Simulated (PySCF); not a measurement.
**TaH₆ (charge −1): single-point calculation**

TaH₆, charge −1, multiplicity 13, computed with UKS PBE0, Ta def2-SVP with ECP60, H def2-SVP; non-relativistic Hamiltonian with a scalar-relativistic core potential; density fitting (PySCF 2.14.0).

Some settings of this run were made unusual or wrong on purpose.

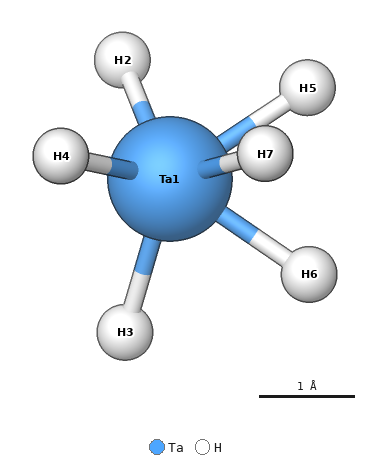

**Figure 1.** The structure as given in the input (ball-and-stick view, seen at a tilt; atoms are numbered from 1 in the order of the input). Sticks mark near contacts.

## Input
```python
mol = gto.M(atom='''
Ta    -0.00000    -0.00000     0.10710
H      1.68097    -0.00000     0.84024
H     -0.84048     1.45576     0.84024
H     -0.84049    -1.45576     0.84024
H      1.15304    -0.00000    -1.24506
H     -0.57652     0.99857    -1.24506
H     -0.57652    -0.99856    -1.24506''',
    basis={'Ta': 'def2-SVP', 'H': 'def2-SVP'},
    ecp={'Ta': 'def2-SVP'},
    charge=-1, spin=12)
mf = dft.UKS(mol, xc='PBE0')
mf.grids.atom_grid = (50, 194)  # f atoms: at least (60, 302), unpruned
mf = mf.density_fit()  # Ta def2-universal-JKFIT, H def2-universal-JKFIT
mf.conv_tol = 1e-08; mf.max_cycle = 56
mf.kernel(dm0)
```

The script is an equivalent of the set-up of the self-consistent field. The run itself was carried out by a driver, which started from the orbitals of the step before it where there was one and computed the further properties.

Run as:
```bash
OMP_NUM_THREADS=2 python <driver script>
```

## Output
```
init E= -56.4963317907152
cycle= 1 E= -57.7356957676725  delta_E= -1.24  |g|= 1.47  |ddm|=  6.7
cycle= 2 E= -56.8721018206568  delta_E= 0.864  |g|= 1.79  |ddm|= 21.3
cycle= 3 E= -59.3321116543606  delta_E= -2.46  |g|= 0.224  |ddm|= 17.1
cycle= 4 E= -59.369252331677  delta_E= -0.0371  |g|= 0.172  |ddm|= 4.58
cycle= 5 E= -59.3853439610565  delta_E= -0.0161  |g|= 0.032  |ddm|= 0.743
cycle= 6 E= -59.3863354376095  delta_E= -0.000991  |g|= 0.0135  |ddm|= 0.654
cycle= 7 E= -59.3866843795792  delta_E= -0.000349  |g|= 0.0035  |ddm|= 0.608
cycle= 8 E= -59.3867349799147  delta_E= -5.06e-05  |g|= 0.00207  |ddm|= 0.213
cycle= 9 E= -59.3867672266031  delta_E= -3.22e-05  |g|= 0.000419  |ddm|= 0.307
cycle= 10 E= -59.3867683033959  delta_E= -1.08e-06  |g|= 0.000147  |ddm|= 0.0424
cycle= 11 E= -59.3867685126967  delta_E= -2.09e-07  |g|= 3.7e-05  |ddm|= 0.0227
cycle= 12 E= -59.3867685252731  delta_E= -1.26e-08  |g|= 1.15e-05  |ddm|= 0.00283
cycle= 13 E= -59.3867685267116  delta_E= -1.44e-09  |g|= 1.72e-06  |ddm|= 0.00118
```

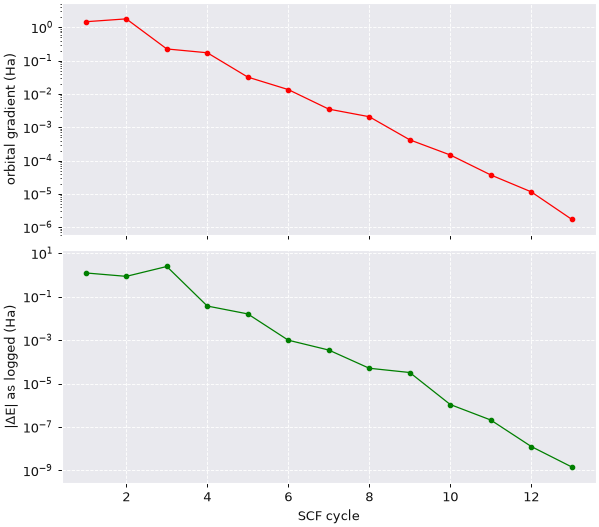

**Figure 2.** Convergence of the self-consistent field: orbital gradient and size of the energy change against the SCF cycle. The residual falls almost steadily, with no more than small rises.

```
Extra cycle  E= -59.3867685267251  delta_E= -1.35e-11  |g|= 1.24e-06  |ddm|= 7.69e-05
converged SCF energy = -59.3867685267251  <S^2> = 42.000584  2S+1 = 13.00009
```

## What the run reported

```tsv
quantity	value
outcome	converged
total energy	−59.386769 hartree
⟨S²⟩	42.001
largest force (length of the vector)	8.356 eV/Å
hardware	2 threads of Arm Neoverse V1, 24 GiB of memory available, shared host
wall time	1.9 s (CPU time 3.8 s)
peak memory	1.8 GiB
```

## Diagnosis

Some settings of this run were drawn to be unusual or wrong (changed: spin = 12). It converged; results that depend on the unusual settings are not reference values. The highest filled orbital lies above zero: either the extra electron isn't bound at this level, or the self-interaction error of the functional lifts the level.
